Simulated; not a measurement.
# Abstraction of Br: C3H4BrF + C4H9 → C3H4F + C4H9Br

Species: C3H4BrF `FC/C=C\Br`, singlet; C4H9 (1-butyl radical) `[CH2]CCC`, doublet; C3H4F `[H]/[C]=C/CF`, doublet; C4H9Br (1-bromobutane) `CCCCBr`, singlet. A radical takes Br: the energy is the difference in strength between two C–Br bonds in different surroundings.

Shapes, held fixed at every level: PBE0-D4/def2-TZVP. Flexible molecules stand in one conformer, not always the lowest. Programs: an electronic-structure code. Electronic energies: no zero-point or thermal term.

| level | kind | ΔE (kJ/mol) |
| --- | --- | --- |
| HF/def2-TZVPP | Hartree–Fock | +21.2 |
| PBE-D4/def2-TZVPP | GGA | +39.9 |
| r2SCAN-D4/def2-TZVPP | meta-GGA | +39.7 |
| PBE0-D4/def2-TZVPP | global hybrid | +39.2 |
| wB97M-V/def2-TZVPP | range-separated hybrid | +36.1 |
| wB97X-V/def2-TZVPP | range-separated hybrid | +35.9 |
| B2PLYP/def2-TZVPP | double hybrid | +37.9 |

B2PLYP/def2-TZVPP gives ΔE = +37.9 kJ/mol; the levels span +21.2 to +39.9. The median of the levels is +37.9. No measured value is set beside it here. Spin contamination: C3H4F (⟨S²⟩ up to 0.93). Open shells run unrestricted unless RO is named. Relativity is left out for Br unless named. Correlated rows may include outer-core shells of Br, which these sets cover unevenly.

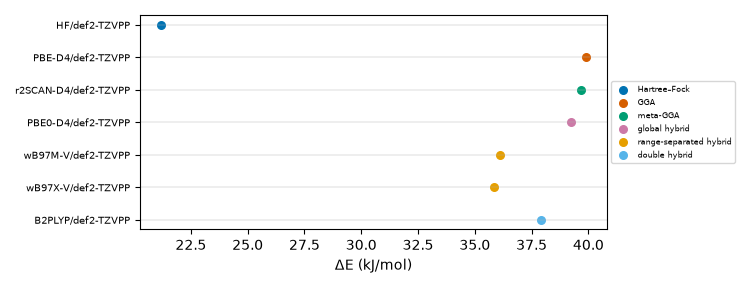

The values of the table, level by level.

Cost: 30 timed runs behind this (inputs of 8 to 14 atoms) needed 2.3 s to 3.1 min of wall time each (median 7.8 s), on 2 to 4 threads of various AMD EPYC and Arm Neoverse processors (where recorded), plus one NVIDIA H100 GPU for 9 of the runs. Some hosts and some GPUs were shared, so the times are rough. The program was a development build.
